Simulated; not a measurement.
**Run report: Ga₂SbAs, single-point calculation**

- system: Ga₂SbAs (4 atoms in the cell)
- method: DFT, SCAN, plane waves, PAW

The structure was built on a prototype by a generator; it need not be a known phase. The geometry comes from this level: r2SCAN.

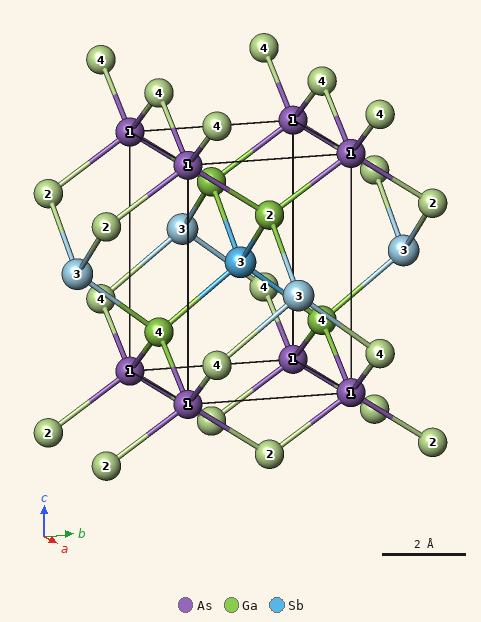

**Figure 1.** The input geometry (ball-and-stick view of the cell of the calculation, seen slightly off an axis; neighbours outside the cell are drawn fainter; atoms are numbered from 1 in the order of the input).

### Input
```yaml
crystal:
  lattice:
    - [4.1783220452, 0.0, 0.0]
    - [0.0, 4.1783220452, 0.0]
    - [0.0, 0.0, 5.8968010776]
  atoms:
    - { symbol: As, position: [0.0, 0.0, 0.0] }
    - { symbol: Ga, position: [0.0, 0.5, 0.7670796074] }
    - { symbol: Sb, position: [0.5, 0.5, 0.5] }
    - { symbol: Ga, position: [0.5, 0.0, 0.2329203926] }
kpoints:
  mp_grid: { grid: [4, 4, 4] }
hamiltonian:
  xc: scan
scf:
  occupations: { method: fermi_dirac, width: 0.02 }
  n_extra_bands: 5
output:
  forces: true
  stress: true
  eigenvalues: true
```

Hardware: 4 CPU threads, shared host.

Launched with:
```bash
dft run input.yaml --threads 4 --pin off --max-ram 3686MiB --backend cpu --events-out ev --progress --plain --runs-dir out
```

### Output
```
Error: YAML parse error: error: line 14 column 7: hamiltonian.xc: unknown variant `scan`, expected one of `lda`, `lda-pw`, `pw92`, `pbe`, `pbesol`, `rpbe`, `revpbe`, `blyp`, `pbe0`, `revpbe0`, `b3lyp`, `b3lyp5`, `hse06`, `wpbeh`, `hiss`, `lc_wpbe`, `cam_b3lyp`, `hf`, `r2scan`, `r2scanh`, `r2scan0`, `r2scan50`
  --> <input>:14:7
   |
12 |   mp_grid: { grid: [4, 4, 4] }
13 | hamiltonian:
14 |   xc: scan
   |       ^ hamiltonian.xc: unknown variant `scan`, expected one of `lda`, `lda-pw`, `pw92`, `pbe`, `pbesol`, `rpbe`, `revpbe`, `blyp`, `pbe0`, `revpbe0`, `b3lyp`, `b3lyp5`, `hse06`, `wpbeh`, `hiss`, `lc_wpbe`, `cam_b3lyp`, `hf`, `r2scan`, `r2scanh`, `r2scan0`, `r2scan50`
15 | scf:
16 |   occupations: { method: fermi_dirac, width: 0.02 }
   |
```

### What the run reported

```json
{"quantity": "outcome", "value": "refused by the program"}
{"quantity": "space group (tolerance 0.01 Å)", "value": "P-4m2 (115)"}
```

Some settings of this run were drawn to be unusual or wrong. The program refused the input: “YAML parse error: error: line 14 column 7: hamiltonian.xc: unknown variant `scan`, expected one of `lda`, `lda-pw`, `pw92`, `pbe`, `pbesol`, `rpbe`, `revpbe`, `blyp`, `pbe0`, `revpbe0`, `b3lyp`, `b3lyp5`, `hse06`, `wpbeh`, `hiss`, `lc_wpbe`, `cam_b3lyp`, `hf`, `r2scan`, `r2scanh`, `r2scan0`, `r2scan50` --> …”

Cost: the run behind this (4 atoms in its input) lasted 0.01 s of wall time on 4 threads (processor not recorded). The program was a development build.
